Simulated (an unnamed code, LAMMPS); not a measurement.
# A ladder of settings on glassy 58SiO2-12Al2O3-15Na2O-15K2O (mol %) (84 atoms), part 4 of 4

Aim: see how far forces, energy, pressure and gap of glassy 58SiO2-12Al2O3-15Na2O-15K2O (mol %) (84 atoms) move when the settings change, and what each change costs. A setting counts as converged where the r.m.s. difference of forces stays under 1 % of the r.m.s. force.

unnamed code; Kohn-Sham DFT, PBE, PAW (set soft_2), plane waves.

The cell: 15 Si, 6 Al, 8 Na, 8 K and 47 O. The quench rate of 30 K/ps is many orders above laboratory rates. The network of bonds at the start is that of the classical potential that made the cell. Only the Γ point is sampled in the main run, in a cell whose shortest periodic width is 11 Å.

So far. Step 10 (K-mesh 2×2×2): Forces differ from the reference by 3.9 meV/Å r.m.s., 0.32 % of their size, within a tolerance of 1 %; the energy by -1.3 meV/atom. It took 3.4 min and 10 cycles; the reference's time can't be set against it, since the two runs asked for unlike analyses. Step 11 (Functional r2SCAN (500 eV)): Forces differ from the reference by 141 meV/Å r.m.s., 11 % of their size; the pressure by -4.0 GPa and the gap by +0.43 eV.

## 13. What the reference run shows

The comparisons rest on this run, so its electronic structure is set out here.

Neighbours are counted within 2.16 Å (O-Si), 3.23 Å (O-K), 3.08 Å (O-Na), 2.19 Å (O-Al).

Length of the force by element and coordination:

```
element  coordination  atoms  mean length of the force (eV/Å)  spread  least   most
     Al           all      6                             2.11   0.585   1.15   2.73
      K           all      8                            0.731   0.255  0.228   1.18
      K             4      2                            0.650  0.0101  0.640  0.660
      K             5      1                            0.889       0  0.889  0.889
      K             6      4                            0.857   0.204  0.616   1.18
      K             7      1                            0.228       0  0.228  0.228
     Na           all      8                            0.874   0.306  0.488   1.42
     Na             4      2                             1.12   0.297  0.822   1.42
     Na             5      3                            0.671  0.0344  0.639  0.719
     Na             6      2                             1.13   0.160  0.966   1.29
     Na             7      1                            0.488       0  0.488  0.488
      O           all     47                             1.85    1.01  0.206   4.57
      O             2      7                             2.23    1.34  0.826   4.57
      O             3     15                             1.37   0.621  0.206   2.56
      O             4     16                             2.14   0.918  0.789   4.09
      O             5      7                             1.62    1.12  0.410   3.99
      O             6      2                             2.59   0.405   2.19   3.00
     Si           all     15                             2.78   1.000   1.12   4.60
```

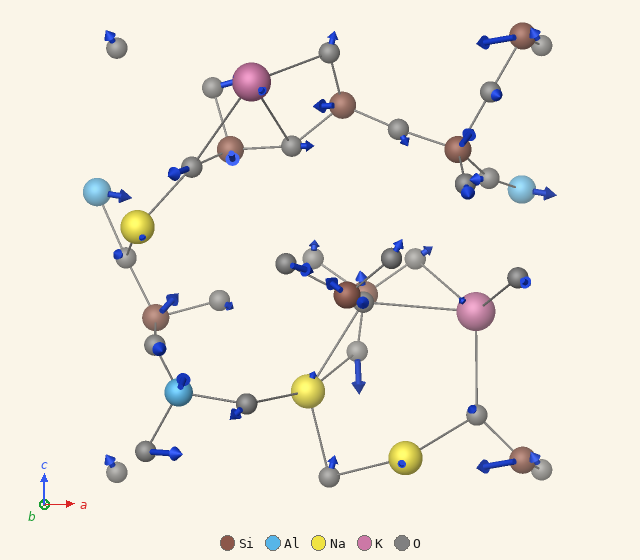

Forces as arrows; the longest in the cell is 4.60 eV/Å. Drawn is a slice 4 Å thick, seen along the normal of the ac plane. Bonds to atoms that aren't drawn are left out.

Löwdin charges by element and coordination (they lack the spilled electrons, 0.059 e an atom on average):

```
element  coordination  atoms  mean charge (e)  spread   least    most
     Al           all      6             1.29  0.0449    1.21    1.35
      K           all      8            0.886  0.0131   0.869   0.914
      K             4      2            0.876  0.0071   0.869   0.883
      K             5      1            0.875       0   0.875   0.875
      K             6      4            0.892  0.0138    0.88   0.914
      K             7      1            0.892       0   0.892   0.892
     Na           all      8            0.811  0.0119   0.792   0.829
     Na             4      2            0.798  0.0058   0.792   0.804
     Na             5      3            0.817  0.0121   0.801   0.829
     Na             6      2            0.809  0.0066   0.802   0.816
     Na             7      1            0.819       0   0.819   0.819
      O           all     47           -0.886  0.0714   -1.10  -0.789
      O             2      7           -0.827  0.0345  -0.888  -0.789
      O             3     15           -0.842  0.0321  -0.892    -0.8
      O             4     16           -0.915  0.0614   -1.01  -0.837
      O             5      7           -0.926  0.0544   -1.01  -0.870
      O             6      2            -1.04  0.0542   -1.10  -0.991
     Si           all     15             1.68  0.0369    1.62    1.75
```

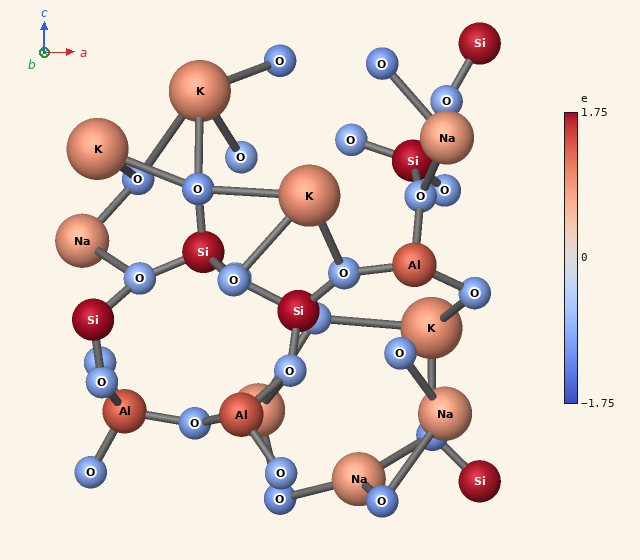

Atoms coloured by Löwdin charge. Drawn is a slice 5 Å thick, seen along the normal of the ac plane.

Density of states as counts of states in windows of 1 eV (from the Fermi level), total and the larger projections:

```
from (eV)  to (eV)  total   O p  Si p
      -10       -9    4.0   2.7   0.2
       -9       -8    8.3   5.6   0.5
       -8       -7   11.9   8.5   1.0
       -7       -6   18.0  13.6   2.1
       -6       -5   22.7  17.6   3.0
       -5       -4   27.4  22.4   2.0
       -4       -3   46.7  40.3   2.4
       -3       -2   55.0  50.5   1.3
       -2       -1   51.7  48.6   0.8
       -1        0   33.3  31.8   0.5
        0        1    3.0   2.9   0.1
        1        2    0.0   0.0   0.0
        2        3    2.0   0.1   0.0
        3        4    0.9   0.1   0.0
        4        5    5.7   0.4   0.2
```

With fixed occupations the program's Fermi level is the highest filled level; weight inside the gap is the broadening of levels at its edges.

Between -26 and -10 eV lie 190 more states.

The stored curve holds about 472 of the 504 electrons; the rest, give or take the few that broadening carries across the Fermi level, lie in deeper levels below its range.

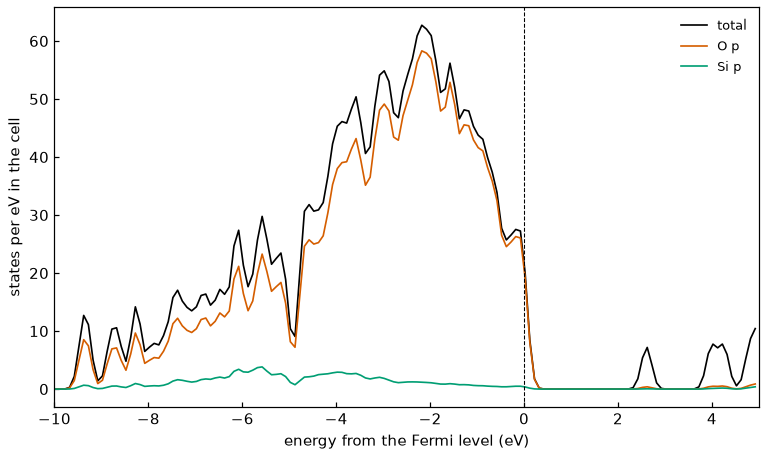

Total and projected density of states, with the broadening of the input.

The levels nearest the highest filled one (over half full), pooled over k-points and spins:

```
level less the highest filled one (eV)  occupation
                                -0.326           2
                                -0.249           2
                                -0.159           2
                                -0.101           2
                               -0.0129           2
                                     0           2
                                  2.61           0
                                  3.99           0
                                  4.25           0
                                  4.82           0
                                  5.03           0
                                  5.13           0
```

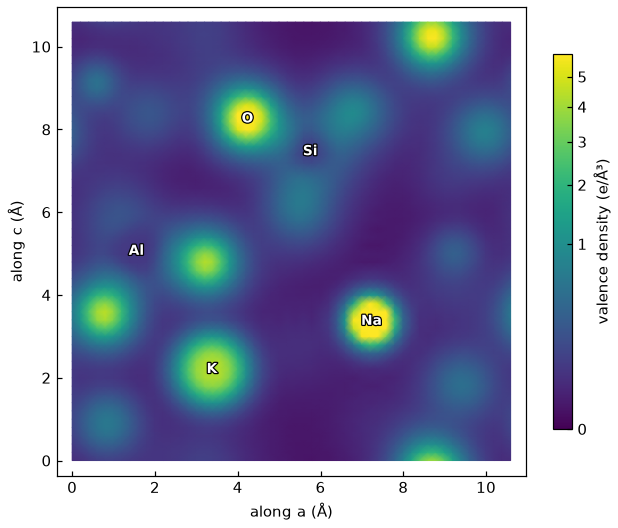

Valence density in the ac plane at fractional y = 0.518, with atoms of Si and Al and Na and K and O within 0.2 Å of it. It is the smooth field of the valence electrons, not physical close to the nuclei. The map starts off the cell's origin, so that atoms lie inside it. The colour scale is stretched toward low values.

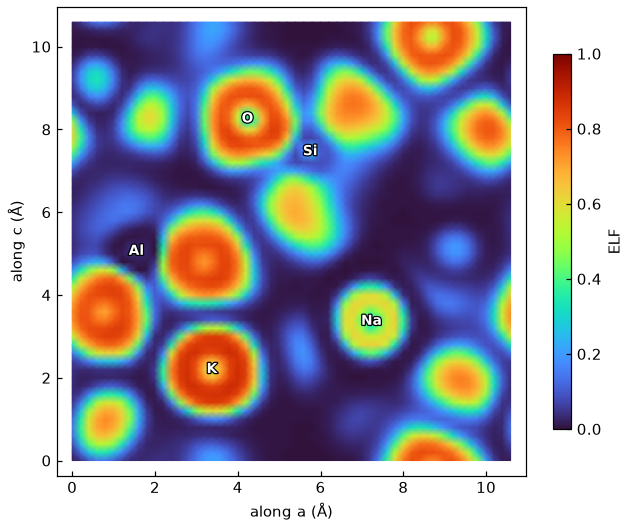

ELF in the ac plane at fractional y = 0.518, with atoms of Si and Al and Na and K and O within 0.2 Å of it. It is the smooth field of the valence electrons, not physical close to the nuclei. The map starts off the cell's origin, so that atoms lie inside it.

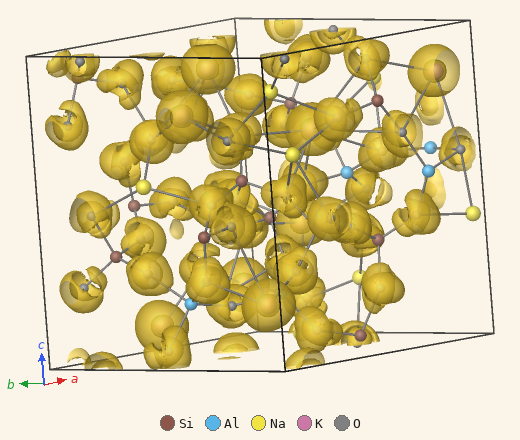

Surface of ELF = 0.81.

Mean Löwdin charges: Al +1.29, K +0.89, Na +0.81, O -0.89, Si +1.68 e (they miss 0.98 % of the electrons, so they add up to more than the cell's charge).

## 14. Distances and neighbours

These statistics describe the geometry on which the runs were made.

Density 2.56 g/cm³, 14.15 Å³ an atom.

Pair distribution functions g(r), in bins of 0.2 Å:

```
r (Å)  total   O-O  O-Si   O-K  O-Na  O-Al  Si-Si
 1.50   1.21  0.00  6.00  0.00  0.00  0.00   0.00
 1.70   2.60  0.00  9.12  0.00  0.00  9.63   0.00
 1.90   0.32  0.00  0.20  0.00  0.00  3.50   0.00
 2.10   0.06  0.00  0.00  0.00  0.55  0.00   0.00
 2.30   0.37  0.00  0.00  0.00  3.01  0.32   0.00
 2.50   1.04  2.10  0.00  0.77  2.61  0.00   0.00
 2.70   2.00  4.51  0.00  3.66  1.21  0.23   0.00
 2.90   0.84  1.07  0.08  1.66  0.74  0.00   0.96
 3.10   0.93  0.62  0.14  0.93  0.52  0.69   3.04
 3.30   0.94  0.51  0.74  0.80  0.47  0.78   3.16
 3.50   0.76  0.73  0.48  0.83  0.52  1.23   0.00
 3.70   0.96  0.72  1.48  0.91  1.10  0.98   0.00
 3.90   1.17  0.64  2.04  0.57  0.83  1.77   0.57
 4.10   1.14  0.68  1.84  0.81  1.26  1.58   1.00
 4.30   1.11  0.71  1.78  0.95  1.15  1.52   0.46
 4.50   0.94  0.85  0.79  1.05  1.54  0.99   1.02
 4.70   1.10  1.27  0.58  1.88  1.48  0.83   1.33
 4.90   1.01  1.37  0.62  1.15  0.95  0.78   1.05
 5.10   0.98  1.46  0.75  1.16  0.39  0.45   1.45
```

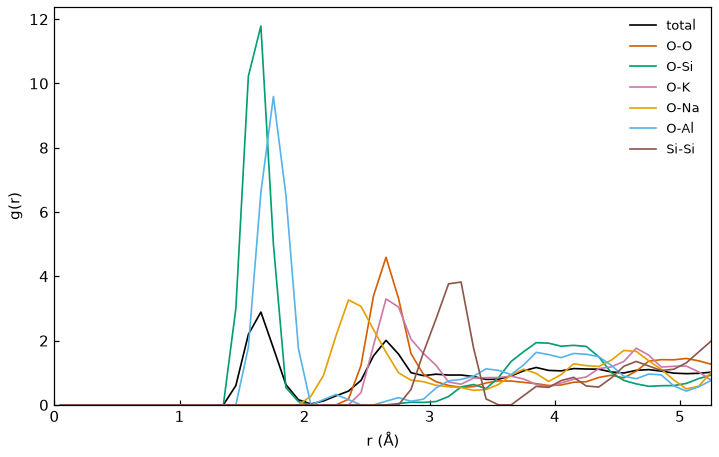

Pair distribution functions, lightly smoothed.

Bonds by pair of elements; cutoffs follow the first minimum of g(r), held within bounds set by covalent radii, and pairs that aren't listed don't count as bonded:

```
pair A-B  cutoff (Å)  bonds  mean length (Å)  spread (Å)  shortest (Å)  B about A  A about B
    O-Si        2.16     60             1.62       0.055          1.52       1.28          4
     O-K        3.23     44              2.8       0.173          2.52      0.936        5.5
    O-Na        3.08     42             2.54       0.241          2.13      0.894       5.25
    O-Al        2.19     24             1.76        0.06          1.65      0.511          4
```

How many atoms have how many bonded neighbours:

```
element  mean  2   3   4  5  6  7
     Al     4  0   0   6  0  0  0
      K   5.5  0   0   2  1  4  1
     Na  5.25  0   0   2  3  2  1
      O  3.62  7  15  16  7  2  0
     Si     4  0   0  15  0  0  0
```

Bond angles (no mean is given where the spread exceeds 20°):

```
 angle  count  mean (°)  spread (°)
 O-K-O    103         -           -
O-Na-O     93         -           -
O-Si-O     90       109         5.3
K-O-Si     48       104          20
K-O-Na     47         -           -
```

Oxygen atoms by the number of network formers (Si, P, Ge, B, Al, As, Ga) bound to them:

```
network formers bound to O  O atoms  per cent
                         0        0         0
                         1       11      23.4
                         2       35      74.5
                         3        1       2.1
```

Network units: each former by its oxygen neighbours and how many of them bridge to another former:

```
former  O neighbours  bridging O  atoms
    Si             4           3     10
    Si             4           4      5
    Al             4           3      1
    Al             4           4      5
```

Bond length by coordination (bonds to H left out):

```
element  coordination  atoms  mean bond length (Å)
      K             4      2                  2.77
      K             5      1                  2.77
      K             6      4                  2.79
      K             7      1                  2.89
     Na             4      2                  2.54
     Na             5      3                  2.46
     Na             6      2                  2.65
     Na             7      1                  2.55
      O             2      7                  1.69
      O             3     15                     2
      O             4     16                  2.27
      O             5      7                  2.31
      O             6      2                  2.48
```

Rings of the network by King's shortest-path rule, up to 12 atoms, one path for each pair of neighbours; H, halogens, alkali and alkaline-earth atoms are left out, and the last column divides by all other atoms, bonded or not:

```
ring size (atoms)  rings  per network atom
                6      1             0.015
                8      3             0.044
               10      5             0.074
               12      5             0.074
```

First main peaks of g(r), for some of the pairs, lie near 2.7 Å (O-O), 1.6 Å (O-Si), 2.7 Å (O-K), 2.4 Å (O-Na), 1.8 Å (O-Al) and 3.2 Å (Si-Si). By these cutoffs all Al atoms have 4, 50 % of K atoms have 6, 38 % of Na atoms have 5 and 34 % of O atoms have 4 bonded neighbours. 74 % of the oxygens bridge two formers (Si and Al) and 23 % are non-bridging; 2 % join three. The commonest Si unit has 4 oxygens, 3 of them shared with other formers (10 of 15 atoms). Rings of 10 and 12 atoms are the most common (36 % each of those counted); sizes run from 6 to 12, where the search stops.

Local excerpt of 11 atoms (numbers count through the whole input) about K31, which has 7 bonded neighbours where the commonest count for K is 6; x, y, z are measured from there.

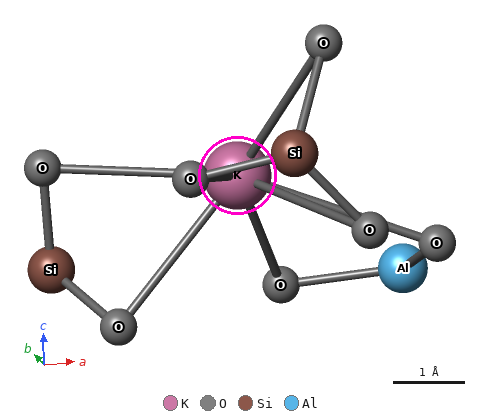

The atoms of the table, within 3.3 Å (arrows a, b, c point along x, y, z); some may hide others; the central atom is ringed.

```
atom      x      y      z  distance (Å)  bonds  Löwdin charge (e)     Fx     Fy  Fz (eV/Å)
 K31   0.00   0.00   0.00          0.00      7               0.89   0.18   0.01       0.14
 O77   0.95   1.45  -2.01          2.65      3              -0.86   0.57  -0.24       1.08
 O56  -1.23  -2.34   0.58          2.71      4              -0.96  -1.48   1.26       0.21
 O67  -1.85  -0.28  -2.01          2.74      4              -0.84  -0.26  -1.17       0.84
 O45  -2.62   0.92   0.10          2.78      6              -0.99   0.09  -0.35       2.16
 O41   2.75  -0.62  -1.06          3.01      4              -0.93  -0.37  -1.23       1.13
 Si3  -2.48   1.10  -1.44          3.08      4               1.68  -1.73  -0.60      -0.57
 Si2   0.16  -2.91   0.98          3.08      4               1.63  -0.17   0.14       1.09
 O84   0.85  -1.91   2.31          3.12      4              -0.84  -0.69  -1.61      -1.15
 O42   1.22  -2.95  -0.21          3.21      4              -0.86   0.27   0.37       0.64
Al20   2.60   0.91  -1.77          3.27      4               1.25  -1.11   0.34      -0.98
```

The column of bonds counts only the pairs O-Si within 2.16 Å, O-K within 3.23 Å, O-Na within 3.08 Å, O-Al within 2.19 Å; other neighbours, such as metal atoms beside each other in a compound, aren't counted, and periodic images can show an atom twice.

## 15. Results

```yaml
free_energy_per_atom: -758.4771 eV/atom
pressure: 6.339 GPa
r_m_s_force_component: 1.229 eV/Å
spacing_of_highest_filled_and_lowest_empty_level: 2.608 eV
wall_time_of_the_9_dft_runs: 13 min
```

In words: Tightening the reference moves its forces by 0.044 % with a cutoff of 500 eV, 0.32 % with the k-mesh 2×2×2 and 0.001 % with the preset high at the same cutoff, within the tolerance. Of the other numerical variants, support functions low (0.055 %) stays within 1 % of the reference; cutoff 200 eV (26 %) lies over 1 %. Among the changes of functional, dispersion, potentials or spin set against this reference, functional HSE06 moves the forces most, by 174 meV/Å r.m.s. (14 %). At 84 atoms the run with support functions low takes roughly 7.6 times the time of plane waves (whose run also made extra analyses, so the like-for-like ratio is larger), in 13 SCF cycles against 10. Differences between support functions and plane waves include what basis error the plane-wave run still has. The gap changes by +1.47 eV with HSE06.

The highest filled and lowest empty levels differ by 2.61 eV (at Γ alone); a semilocal functional tends to put such gaps too low. In a disordered cell it changes from sample to sample, and tail or defect levels can set it. By these cutoffs all Al atoms have 4, 50 % of K atoms have 6, 38 % of Na atoms have 5 and 34 % of O atoms have 4 bonded neighbours. 74 % of the oxygens bridge two formers (Si and Al) and 23 % are non-bridging; 2 % join three.

Caveats: The force components of 1.2 eV/Å r.m.s. hold both thermal displacement and the mismatch between the potential that made the cell and DFT. The pressure of 6.3 GPa is that of one thermal frame, in which the classical model's bond lengths enter as well as the volume, without the kinetic term.

Measured cost of this study's runs, whether or not they are used above (K8Na8Al6Si15O47, 84 atoms), on shared hosts:

| program | run | level | k-mesh | cutoff | hardware | runs | wall time |
| --- | --- | --- | --- | --- | --- | --- | --- |
| unnamed code | SCF and DOS | PBE | 1×1×1 | 420 eV | 4 threads of Arm Neoverse V1 | 2 | 19 to 21 s each |
| unnamed code | SCF and DOS | HSE06 | 1×1×1 | 420 eV | 4 threads of Arm Neoverse V1 | 1 | 4.4 min |
| unnamed code | SCF and DOS | PBE | 1×1×1 | 500 eV | 4 threads of Arm Neoverse V1 | 1 | 23 s |
| unnamed code | SCF and DOS (altered settings) | PBE | 1×1×1 | 200 eV | 4 threads of Arm Neoverse V1 | 1 | 8.7 s |
| unnamed code | SCF and DOS | PBE+D4 | 1×1×1 | 420 eV | 4 threads of Arm Neoverse V1 | 1 | 19 s |
| unnamed code | SCF and DOS | PBE, low-accuracy support functions | 1×1×1 | 420 eV | 4 threads of Arm Neoverse V1 | 1 | 2.4 min |
| unnamed code | SCF and DOS | PBE | 2×2×2 | 420 eV | 4 threads of Arm Neoverse V1 | 1 | 3.4 min |
| unnamed code | SCF and DOS | r2SCAN | 1×1×1 | 500 eV | 4 threads of Arm Neoverse V1 | 1 | 51 s |

[Logs are printed without paths, hosts, clocks, repeated set-up lines and the standing remarks that a program may print on its own settings, such as how far it seeks lower states.]

[Hosts, paths, dates, database ids (printed as entryN), source tags and the programs' standing remarks are cut or masked in the printed files.]
